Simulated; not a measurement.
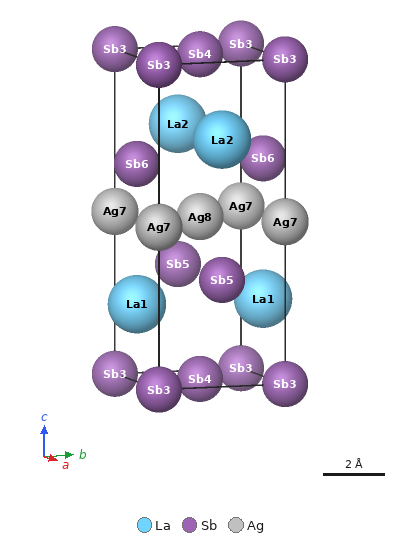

**Figure 1.** The input geometry (spheres-only view of the cell of the calculation, seen slightly off an axis; atoms are numbered from 1 in the order of the input).

## LaAgSb2: single-point calculation

LaAgSb2 (8 atoms in the cell), computed with DFT, PBE, plane waves, PAW, no spin polarisation.

Figures and captions count atoms from 1; the log counts them from 0 in places.

### Input file
```yaml
crystal:
  lattice:
    - [4.4446568589, 0.0, 0.0]
    - [0.0, 4.4446568589, 0.0]
    - [0.0, 0.0, 10.8827002965]
  atoms:
    - { symbol: La, position: [0.5, 0.0, 0.2385400427] }
    - { symbol: La, position: [0.0, 0.5, 0.7614599573] }
    - { symbol: Sb, position: [0.0, 0.0, 0.0] }
    - { symbol: Sb, position: [0.5, 0.5, 0.0] }
    - { symbol: Sb, position: [0.0, 0.5, 0.3292582316] }
    - { symbol: Sb, position: [0.5, 0.0, 0.6707417684] }
    - { symbol: Ag, position: [0.0, 0.0, 0.5] }
    - { symbol: Ag, position: [0.5, 0.5, 0.5] }
basis:
  ecutwfc: 420
kpoints:
  mp_grid: { grid: [4, 4, 2] }
  band_path:
    path:
      - [[0.0, 0.0, 0.0], [0.0, 0.5, 0.0], [0.5, 0.5, 0.0], [0.0, 0.0, 0.0], [0.0, 0.0, 0.5], [0.0, 0.5, 0.5], [0.5, 0.5, 0.5], [0.0, 0.0, 0.5]]
      - [[0.0, 0.5, 0.0], [0.0, 0.5, 0.5]]
      - [[0.5, 0.5, 0.0], [0.5, 0.5, 0.5]]
    npoints: 14
hamiltonian:
  xc: pbe
scf:
  occupations: { method: fermi_dirac, width: 0.15 }
  n_extra_bands: 20
output:
  forces: true
  stress: true
  eigenvalues: true
  populations: true
  dos: { projected: true, de: 0.02, nscf_kmesh: { grid: [6, 6, 3] } }
  bader: true
  write_density: true
  write_potential: true
  elf: true
  volumetric_format: npy
```

Machine: 1 thread of Intel Xeon @ 2.50GHz (Skylake/Cascade Lake), 16 GiB of memory available, shared host.

Run as:
```bash
dft run input.yaml --threads 1 --pin off --max-ram 2560MiB --backend cpu --events-out ev --progress --plain --runs-dir out
```

### What the program printed
```
La: projections on atomic orbitals take those of the free atom [Kr 4d10] 4f0 5s2 5p6 5d1 6s2, of charge +0.00 (hamiltonian.pseudopotentials.projection_atoms); the dataset's partial waves leave at most 1.9e-5 of an orbital's norm unspanned inside its sphere
scf.n_extra_bands = 20 over 60 filled bands (N_el = 120.0): the run solves 80 bands
Engine: dft, x86_64-unknown-linux-gnu
Pseudopotentials: kind: paw
Pseudopotential: La, paw, valence charge 11, recommended cutoff 420 eV (normal), La.paw
Pseudopotential: Sb, paw, valence charge 15, recommended cutoff 420 eV (normal), Sb.paw
Pseudopotential: Ag, paw, valence charge 19, recommended cutoff 420 eV (normal), Ag.paw
Functional definition: PBE
  parameter kappa = 0.804
  parameter beta = 0.06672455060314922
  exchange = pbe_x(kappa = kappa, mu = beta*pi^2/3)
  correlation = pbe_c(beta = beta)
Crystal: 8 atoms, lattice volume = 214.987 Å³
Basis set: ecut = 420 eV, 4245 PW (Γ), exchange–correlation on 60×60×150 points (8 copies of the dense FFT grid, shifted against one another)
Bands: 80, of which v1, the nominal top of the filled ones, is band 60 counted from 1 (59 counted from 0)
Symmetry: 16 space group operations
Space group: P4/nmm (ITA 129), of the structure as read, at distance tolerance 6.0e-5 Å
k-points: 12 of 32
Non-local potential: La, projectors of the file, l = 0: 3, l = 1: 2, l = 2: 2, l = 3: 3
Non-local potential: Sb, projectors of the file, l = 0: 2, l = 1: 2, l = 2: 2, l = 3: 2
Non-local potential: Ag, projectors of the file, l = 0: 3, l = 1: 2, l = 2: 2, l = 3: 1
PAW form: soft (Blöchl's): semilocal exchange-correlation on the pseudo side does not see the compensation charge
PAW one-centre angular grid: La, 590 points (default); XC on 64 Gauss nodes
PAW one-centre angular grid: Sb, 590 points (default); XC on 64 Gauss nodes
PAW one-centre angular grid: Ag, 590 points (default); XC on 64 Gauss nodes
Initial density: superposition of atomic densities (neutral atoms: chi_scale 0, normalization atom), corrected by the library's trained network
Initial wavefunctions: pseudopotential atomic-orbital guess
Functional: x = pbe(κ = 0.804, μ = 0.2195149727645171), c = pbe(β = 0.06672455060314922)
SCF iter   1: F=—  HF=-53625.383677 eV  |F-HF|=—  |Δ(HF+E_count)|=         —  Δρ=3.49e-3  dr2=1.39e-1  ethr=1.77e-3  ⟨swp⟩=5.8  Hψ=3454  notcnv=0
preconditioner: auto → Kerker (q_TF=auto, 2.476 Å⁻¹)  [metal: Δε(μ)=0.184 eV  Ē_g=8.759 eV  σ=0.150 eV  W_gap=0.29  n_scr=56 (ndim 8)  ℏωp=19.6 eV  f_vac=0.000  D(μ)=1.74/eV (n_scr^D=4)]
SCF iter   2: F=—  HF=-53625.377816 eV  |F-HF|=—  |Δ(HF+E_count)|=   5.86e-3  Δρ=2.14e-3  dr2=7.54e-2  ethr=1.16e-4  ⟨swp⟩=1.9  Hψ=1120  notcnv=0
SCF iter   3: F=—  HF=-53625.369971 eV  |F-HF|=—  |Δ(HF+E_count)|=   7.85e-3  Δρ=8.21e-4  dr2=1.20e-2  ethr=6.28e-5  ⟨swp⟩=2.0  Hψ=1034  notcnv=0
SCF iter   4: F=—  HF=-53625.368427 eV  |F-HF|=—  |Δ(HF+E_count)|=   1.54e-3  Δρ=4.88e-4  dr2=1.70e-3  ethr=9.99e-6  ⟨swp⟩=2.0  Hψ=1530  notcnv=0
SCF iter   5: F=—  HF=-53625.368340 eV  |F-HF|=—  |Δ(HF+E_count)|=   8.76e-5  Δρ=1.96e-4  dr2=2.68e-4  ethr=1.42e-6  ⟨swp⟩=2.1  Hψ=1460  notcnv=0
SCF iter   6: F=—  HF=-53625.368315 eV  |F-HF|=—  |Δ(HF+E_count)|=   2.45e-5  Δρ=5.22e-5  dr2=1.84e-5  ethr=2.23e-7  ⟨swp⟩=2.0  Hψ=1382  notcnv=0
SCF iter   7: F=—  HF=-53625.368146 eV  |F-HF|=—  |Δ(HF+E_count)|=   1.69e-4  Δρ=2.20e-5  dr2=2.52e-6  ethr=1.53e-8  ⟨swp⟩=2.0  Hψ=1466  notcnv=0
SCF iter   8: F=—  HF=-53625.368146 eV  |F-HF|=—  |Δ(HF+E_count)|=   6.65e-8  Δρ=7.31e-6  dr2=2.31e-7  ethr=2.10e-9  ⟨swp⟩=2.0  Hψ=1448  notcnv=0
SCF iter   9: F=-53625.368146 eV  HF=-53625.368146 eV  |F-HF|=3.35e-9  |Δ(HF+E_count)|=   2.23e-8  Δρ=2.15e-6  dr2=1.61e-8  ethr=8.33e-11  ⟨swp⟩=10.5  Hψ=6663  notcnv=0
SCF 1 converged in 9 iterations: F = -53625.368146 eV  dr2 = 1.61e-8
  greatest PAW one-centre occupation: 1.000 electrons in one spin orbital (limit 2), on the Ag atom at site 7 (counted from 0), in its partial waves of l = 0
NSCF: frozen V_eff on 129 k-points
NSCF: frozen V_eff on 20 k-points
SCF converged after 9 iterations
Free energy (F): -53625.368146 eV
Harris-Foulkes:  -53625.368146 eV  (|F-HF|=3.35e-9)
Internal energy: -53625.229629 eV  (E = F + TS)
E sigma→0 (E₀):  -53625.298887 eV
Entropy (-TS):   -0.138517 eV (-17.315 meV/atom)
Fermi energy:    12.046244 eV
--- Per-component energies (eV) ---
  E_band       = -1260.511845
  E_kinetic    = 2267.139881
  E_local      = -14725.545514  (includes V_loc(G=0)·N_el)
  E_nonlocal   = 1803.457748
  E_hartree    = 6741.260591
  E_xc         = -1203.310677
  E_vxc        = -1151.805804  (∫ρ·V_xc dr)
  E_paw        = -36943.209983  (= ΣΔE_a)
  E_vpaw       = -2936.290455  (= ΣTr[D̂ρ^β])
  E_aug_tail   = 0.000614  (compensation charges beyond the density's cutoff)
  E_ewald      = -11565.022291
  E_smearing   = -0.138517  (= −TS)
  E_closure    = -0.000000  (closes the sum)
  Σ components = -53625.368146   (vs F -53625.368146, Δ=0.00e0)
--- Forces (eV/Å), atoms counted from 1 ---
  atom   1  La     0.00000000     0.00000000     0.00022594
  atom   2  La     0.00000000     0.00000000    -0.00022594
  atom   3  Sb     0.00000000     0.00000000     0.00000000
  atom   4  Sb     0.00000000     0.00000000    -0.00000000
  atom   5  Sb     0.00000000     0.00000000     0.00027706
  atom   6  Sb     0.00000000     0.00000000    -0.00027706
  atom   7  Ag     0.00000000     0.00000000     0.00000000
  atom   8  Ag     0.00000000     0.00000000    -0.00000000
  max |Σ_I F_I| component: 0.00e0 eV/Å
--- Stress (GPa, compression-positive) ---
        0.001577       0.000000       0.000000
        0.000000       0.001577       0.000000
        0.000000       0.000000      -0.003471
  P = ⅓ Tr σ = -0.0001 GPa (-0.001 kbar)
--- Band table (eV; the first three rows and the last of 12) ---
  k-point 0: bands = ["-80.0003", "-79.9972", "-43.5042", "-43.4991", "-43.4786", "-43.4786", "-43.4504", "-43.4504", "-20.5846", "-20.5840", "-16.7394", "-16.6744", "-16.5860", "-16.5302", "-16.5302", "-16.5207", "-16.5075", "-16.4891", "-16.4891", "-16.4272", "-16.3654", "-16.3653", "-16.3616", "-16.3616", "-16.3616", "-16.3616", "-16.3343", "-16.3340", "-16.3233", "-16.3224", "-4.4650", "-4.3851", "-4.2584", "-4.2584", "-4.2542", "-4.2542", "1.1334", "2.3874", "2.7236", "5.9454", "6.6296", "6.6508", "6.8067", "6.8784", "6.8784", "7.7504", "7.7504", "7.7548", "8.2248", "8.6725", "8.7006", "9.1239", "9.2007", "9.2007", "10.7658", "10.7658", "10.9315", "11.3733", "12.2865", "12.2865", "12.3578", "13.3903", "13.7093", "13.9218", "13.9218", "13.9340", "13.9340", "13.9701", "14.0701", "14.0838", "14.1369", "14.1856", "14.1856", "14.3459", "14.3459", "14.6119", "14.6506", "14.6715", "14.8133", "14.8133"]
  k-point 1: bands = ["-80.0003", "-79.9972", "-43.5042", "-43.4991", "-43.4786", "-43.4786", "-43.4505", "-43.4505", "-20.5845", "-20.5842", "-16.7394", "-16.6744", "-16.5860", "-16.5302", "-16.5302", "-16.5207", "-16.5075", "-16.4891", "-16.4891", "-16.4272", "-16.3654", "-16.3653", "-16.3616", "-16.3616", "-16.3616", "-16.3616", "-16.3343", "-16.3340", "-16.3233", "-16.3223", "-4.4513", "-4.3995", "-4.2591", "-4.2591", "-4.2535", "-4.2535", "1.1818", "2.1964", "2.8698", "5.9473", "6.5653", "6.7813", "6.8067", "6.8768", "6.8768", "7.7430", "7.7509", "7.7509", "8.2248", "8.2463", "8.7006", "9.2193", "9.2193", "9.8421", "10.7086", "10.7086", "10.8406", "11.0444", "12.2204", "12.3427", "12.3427", "13.3513", "13.7094", "13.8858", "13.8858", "13.9432", "13.9432", "14.0430", "14.0666", "14.0883", "14.1476", "14.1700", "14.1700", "14.4699", "14.4699", "14.5856", "14.6768", "14.7726", "14.8469", "14.8469"]
  k-point 2: bands = ["-79.9998", "-79.9976", "-43.5035", "-43.4999", "-43.4745", "-43.4745", "-43.4547", "-43.4546", "-20.5798", "-20.5794", "-16.7084", "-16.6604", "-16.5978", "-16.5538", "-16.5243", "-16.5242", "-16.4953", "-16.4952", "-16.4951", "-16.4385", "-16.3654", "-16.3654", "-16.3615", "-16.3615", "-16.3614", "-16.3614", "-16.3352", "-16.3350", "-16.3219", "-16.3212", "-4.4280", "-4.3948", "-4.3874", "-4.3657", "-4.2399", "-4.2370", "1.5963", "2.6351", "2.9480", "4.6545", "6.9016", "6.9199", "6.9417", "6.9503", "7.0667", "7.5340", "7.5927", "7.7518", "8.0504", "8.2338", "8.7450", "8.7660", "9.7094", "9.9396", "10.2219", "10.3116", "10.8367", "11.3954", "11.5210", "11.8793", "13.1929", "13.2424", "13.3905", "13.3915", "13.4642", "13.9309", "13.9455", "14.0599", "14.0753", "14.0897", "14.1794", "14.1887", "14.2048", "14.2354", "14.2534", "14.3113", "14.3229", "14.7391", "14.7926", "14.8131"]
  k-point 11: bands = ["-79.9987", "-79.9987", "-43.5017", "-43.5017", "-43.4812", "-43.4812", "-43.4481", "-43.4481", "-20.5680", "-20.5680", "-16.6534", "-16.6534", "-16.6256", "-16.6256", "-16.5343", "-16.5343", "-16.4853", "-16.4853", "-16.4454", "-16.4454", "-16.3640", "-16.3640", "-16.3631", "-16.3631", "-16.3618", "-16.3618", "-16.3316", "-16.3316", "-16.3177", "-16.3177", "-4.4411", "-4.4411", "-4.4330", "-4.4330", "-4.3314", "-4.3314", "2.9371", "2.9371", "3.4750", "3.4750", "6.7718", "6.7718", "7.3024", "7.3024", "7.3307", "7.3307", "7.4996", "7.4996", "7.6484", "7.6484", "7.9287", "7.9287", "9.7956", "9.7956", "9.8097", "9.8097", "10.1730", "10.1730", "10.4658", "10.4658", "13.6227", "13.6227", "13.8286", "13.8286", "13.9237", "13.9237", "14.1132", "14.1132", "14.1149", "14.1149", "14.1444", "14.1444", "14.1598", "14.1598", "14.5125", "14.5125", "15.5249", "15.5249", "15.9325", "15.9325"]
--- Löwdin populations: 8 sites ---
  site symbol       q [e]
     0     La     10.9613
     1     La     10.9613
     2     Sb     14.9858
     3     Sb     14.9858
     4     Sb     15.3572
     5     Sb     15.3572
     6     Ag     18.4983
     7     Ag     18.4983
  spilling = 0.003290 (of n_electrons = 120.000000)
--- Bader charges: 8 sites ---
  site symbol  charge [e]  shift [e]
     0     La      1.4136     0.0000
     1     La      1.4136     0.0000
     2     Sb     -0.5298     0.0000
     3     Sb     -0.5298     0.0000
     4     Sb     -0.6808     0.0000
     5     Sb     -0.6808     0.0000
     6     Ag     -0.2030     0.0000
     7     Ag     -0.2030     0.0000
  estimated error of the sums over rays = 5.8e-4 e
```

### File bader_charges.tsv
```
# site	symbol	x_ang	y_ang	z_ang	partial_charge_e	electrons	volume_ang3	relative_density_drop	shared_charge_e	partial_wave_shift_e
# quadrature_error_electrons = 5.8e-4
0	La	2.2223	0.0000	2.5960	1.41360	55.58640	23.62	-	1.41360	0.00000
1	La	0.0000	2.2223	8.2867	1.41362	55.58638	23.62	-	1.41362	0.00000
2	Sb	0.0000	0.0000	0.0000	-0.52983	51.52983	32.09	-	-0.52983	0.00000
3	Sb	2.2223	2.2223	0.0000	-0.52984	51.52984	32.09	-	-0.52984	0.00000
4	Sb	0.0000	2.2223	3.5832	-0.68076	51.68076	30.71	-	-0.68076	0.00000
5	Sb	2.2223	0.0000	7.2995	-0.68077	51.68077	30.71	-	-0.68077	0.00000
6	Ag	0.0000	0.0000	5.4414	-0.20302	47.20302	21.08	-	-0.20302	0.00000
7	Ag	2.2223	2.2223	5.4414	-0.20301	47.20301	21.08	-	-0.20301	0.00000
```

### Key numbers

```json
{"quantity": "outcome", "value": "converged"}
{"quantity": "space group (tolerance 0.01 Å)", "value": "P4/nmm (129)"}
{"quantity": "electrons treated", "value": "120"}
{"quantity": "free energy", "value": "−53625.3681 eV"}
{"quantity": "Fermi energy", "value": "12.046 eV"}
{"quantity": "gap on the k-point mesh", "value": "none (metallic)"}
{"quantity": "pressure", "value": "0.00 GPa"}
{"quantity": "largest force (length of the vector)", "value": "under 0.001 eV/Å"}
{"quantity": "wall time", "value": "2.2 min"}
{"quantity": "peak memory", "value": "1.3 GiB"}
```

These settings are looser than, or depart from, a standard set-up, so the numbers are not reference values for this system. Results for this metal are sensitive to the k-point mesh.
